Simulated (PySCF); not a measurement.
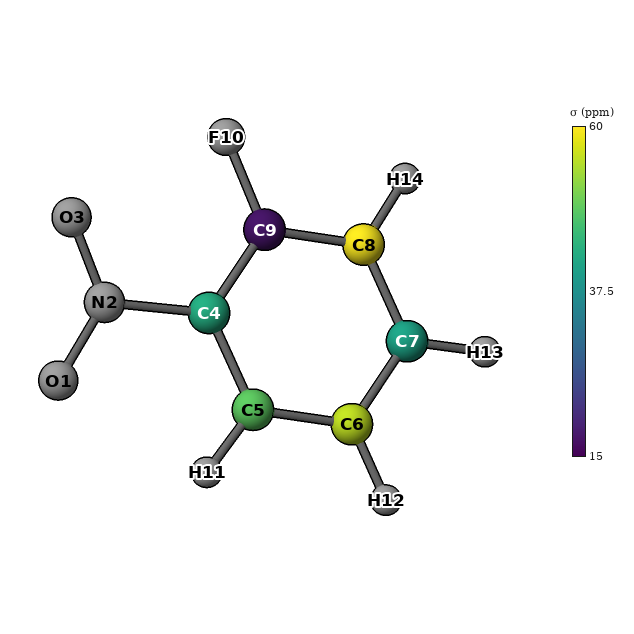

Atoms are coloured by their isotropic NMR shieldings (C only, the others grey). The geometry was computed by an optimisation with PBE0-D3(BJ)/def2-SVP. No frequency run is at hand to confirm it as a minimum. Properties computed with GIAO ωB97X-D/pcSseg-1 NMR shielding, non-relativistic, gas phase (PySCF 2.14.0).

List the isotropic NMR shieldings of the C atoms.

| atom | σ (ppm) |
| --- | --- |
| C4 | 42.9 |
| C5 | 48.9 |
| C6 | 55.6 |
| C7 | 41.1 |
| C8 | 59.6 |
| C9 | 17.7 |

Run time: the wB97X-D/pcSseg-1 NMR shielding run behind this (14 atoms in its input) took 55 s (wall time) on one thread of Arm Neoverse V2, with a peak memory of 1.1 GiB. The host was shared with other jobs, which can slow a run.
